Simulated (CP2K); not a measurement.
# Acetyl fluoride: C 1s absorption

Acetyl fluoride (C₂H₃FO) as a free molecule: its C 1s excitations, computed by linear-response time-dependent DFT in CP2K (PBE with 45 % exact exchange, aug-cc-pVDZ basis) at a relaxed geometry; the core level is corrected by the GW2X method. Each line is drawn as a Gaussian of 0.5 eV full width. Dashed lines mark the ionisation thresholds.

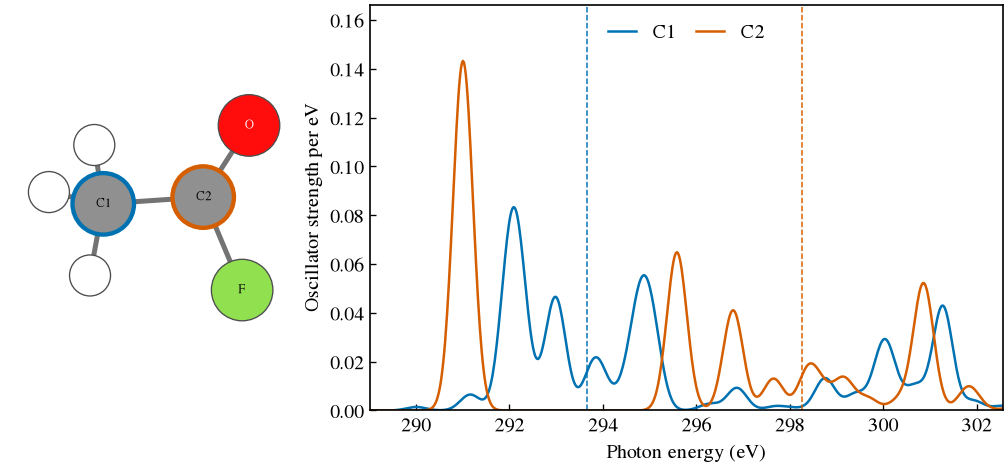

The first maxima lie at 291.0 eV for C2 (bonded to C, F and O) and 291.2 eV, a weak one, for C1 (bonded to C and three H). The level of C2 is the deepest: its ionisation energy, 298.3 eV, exceeds that of C1 by 4.6 eV. Against measured spectra such C 1s lines come out up to 2.5 eV too high, by how much varies from molecule to molecule. Vibrations aren't included. Above the threshold the continuum is cut into single lines by the finite basis, so their positions mean little.

The run (CP2K, core-level spectrum, PBEh(45%), all-electron, C2H3FO, 7 atoms, basis aug-cc-pVDZ) took 15 s on 2 threads of Arm Neoverse V1, shared host.
